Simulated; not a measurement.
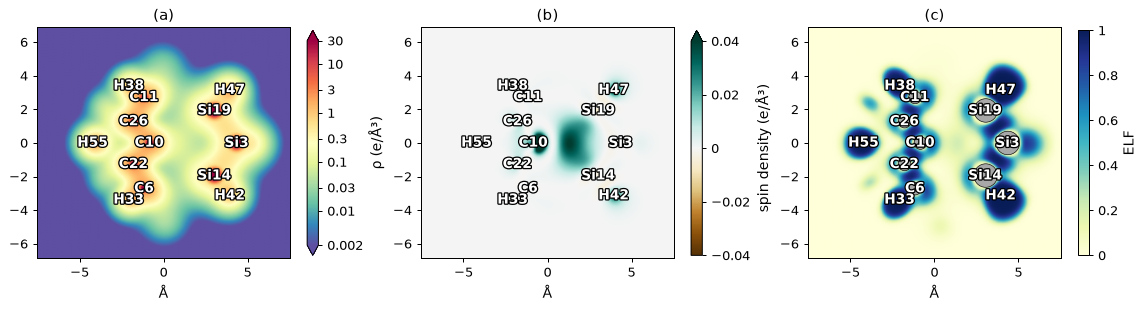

C$_{13}$H$_{30}$Si$_{13}$ (C26H30 bond sphere) (charge −1, doublet). (a) total electron density; (b) spin density; (c) electron localisation function on the plane of atoms C6, C22 and C10. Grey discs cover the atomic cores in the ELF map.

Geometry: r2SCAN-D4/def2-SVP; the highest occupied orbital lies above zero, a sign that basis and functional describe the outermost electron poorly.

Theory: UKS PBE0-D4/def2-SVP.

The calculation's input:

```
crystal:
  periodic: [false, false, false]
  atoms:
    - {symbol: Si, position_ang: [-2.047517, -2.063818, -0.656362]}
    - {symbol: Si, position_ang: [-1.867988, 0.557278, -3.246454]}
    - {symbol: Si, position_ang: [-4.703754, 0.652549, -0.649318]}
    - {symbol: Si, position_ang: [-2.043083, 0.656748, 2.062707]}
    - {symbol: Si, position_ang: [-1.863568, 3.245090, -0.560033]}
    - {symbol: C, position_ang: [0.812251, -1.474055, -2.371105]}
    - {symbol: C, position_ang: [0.965873, -3.512969, -0.172529]}
    - {symbol: C, position_ang: [0.746751, -1.583182, 1.578757]}
    - {symbol: C, position_ang: [2.371349, -1.366683, -0.386968]}
    - {symbol: C, position_ang: [0.490197, 0.424039, -0.429127]}
    - {symbol: C, position_ang: [0.818517, 2.366510, 1.467390]}
    - {symbol: C, position_ang: [2.374195, 0.379775, 1.358552]}
    - {symbol: C, position_ang: [0.971858, 0.168781, 3.507235]}
    - {symbol: Si, position_ang: [-3.384349, -0.716550, -2.022603]}
    - {symbol: Si, position_ang: [-0.136443, -2.942167, -1.618541]}
    - {symbol: Si, position_ang: [-0.072252, -0.778676, -3.906194]}
    - {symbol: Si, position_ang: [-0.690889, -0.651960, 0.649359]}
    - {symbol: Si, position_ang: [-0.596876, 1.590139, -1.594123]}
    - {symbol: Si, position_ang: [-3.379903, 2.024435, 0.716891]}
    - {symbol: Si, position_ang: [-0.129023, 1.616283, 2.937445]}
    - {symbol: Si, position_ang: [-0.064589, 3.902672, 0.772607]}
    - {symbol: C, position_ang: [1.427929, -0.518448, -1.289829]}
    - {symbol: C, position_ang: [1.648969, -2.348385, 0.572703]}
    - {symbol: C, position_ang: [1.651849, -0.578189, 2.341947]}
    - {symbol: C, position_ang: [3.261032, -0.438642, 0.429502]}
    - {symbol: C, position_ang: [1.430868, 1.283717, 0.511367]}
    - {symbol: H, position_ang: [-2.747933, -3.072904, 0.225307]}
    - {symbol: H, position_ang: [-2.387101, 1.252357, -4.493208]}
    - {symbol: H, position_ang: [-5.519018, -0.244093, 0.249131]}
    - {symbol: H, position_ang: [-5.722732, 1.437813, -1.433328]}
    - {symbol: H, position_ang: [-2.743308, -0.223223, 3.073400]}
    - {symbol: H, position_ang: [-2.381783, 4.492233, -1.255057]}
    - {symbol: H, position_ang: [1.693823, -1.971592, -2.831846]}
    - {symbol: H, position_ang: [0.398871, -4.140229, 0.539856]}
    - {symbol: H, position_ang: [1.752257, -4.164767, -0.599659]}
    - {symbol: H, position_ang: [0.339363, -2.310915, 2.307545]}
    - {symbol: H, position_ang: [3.008139, -1.972847, -1.062012]}
    - {symbol: H, position_ang: [1.701649, 2.826073, 1.963246]}
    - {symbol: H, position_ang: [3.013070, 1.054105, 1.963314]}
    - {symbol: H, position_ang: [0.404714, -0.542342, 4.135797]}
    - {symbol: H, position_ang: [1.759992, 0.594977, 4.157528]}
    - {symbol: H, position_ang: [-4.312601, -1.541071, -2.897321]}
    - {symbol: H, position_ang: [-0.235374, -4.048157, -2.633604]}
    - {symbol: H, position_ang: [-0.349221, -1.960996, -4.799447]}
    - {symbol: H, position_ang: [0.894229, 0.086758, -4.674993]}
    - {symbol: H, position_ang: [0.515675, 2.329174, -2.335360]}
    - {symbol: H, position_ang: [-4.305338, 2.901145, 1.542466]}
    - {symbol: H, position_ang: [-0.224502, 2.632101, 4.043046]}
    - {symbol: H, position_ang: [-0.338195, 4.797018, 1.954884]}
    - {symbol: H, position_ang: [0.901732, 4.669420, -0.094818]}
    - {symbol: H, position_ang: [2.095144, 0.177247, -1.844421]}
    - {symbol: H, position_ang: [2.459108, -2.802433, 1.185548]}
    - {symbol: H, position_ang: [2.461728, -1.192106, 2.795010]}
    - {symbol: H, position_ang: [3.993732, -1.025002, 1.014983]}
    - {symbol: H, position_ang: [3.832623, 0.229519, -0.239949]}
    - {symbol: H, position_ang: [2.097853, 1.836843, -0.185715]}
basis:
  gaussian: {orbitals: def2-SVP, fitting: {mean_field: def2-universal-jkfit}, initial_orbitals: start.molden}
total_charge: -1
magnetization: {spin_polarized: true, initial_magnetization: 1}
hamiltonian: {xc: pbe0, dispersion: d4}
scf: {omitted_lower_state_checks: [starts]}
output: {orbitals: {seedname: orbitals}}
```

Run with:

```sh
dft run in.yaml --threads 2 --pin off --events-out ev --progress --plain --max-ram 32768MiB --backend cuda --devices 0, --max-vram 18GiB
```

Read the bonding off the picture.

The plane passes through Si, C and H nuclei.
C–H (1.11 Å): ρ at the midpoint is about 1.8 e/Å³; the ELF climbs to about 1 towards the hydrogen, as it does in any bond to H (an ordinary covalent bond to hydrogen).
C–C (1.57 Å): the density is about 1.5 e/Å³ at the midpoint; the ELF peaks at about 0.95 between the atoms, as expected for localised, covalent bonding.
Si–Si (2.35 Å): ρ at the midpoint is about 0.61 e/Å³; the ELF peaks at about 1 between the atoms (a shared electron pair).
The unpaired spin (1 electron) lies mostly on Si18 (about 0.1), Si2 (about 0.1), Si5 (about 0.1) and C10 (about 0.1), in electrons by Hirshfeld's partition.

Timing: the PBE0-D4/def2-SVP single point behind this (56 atoms in its input) needed 11 s on one NVIDIA H100 GPU, with 2 threads of AMD EPYC 7R13. The host and GPU were shared, so the time is rough. The program was a development build.
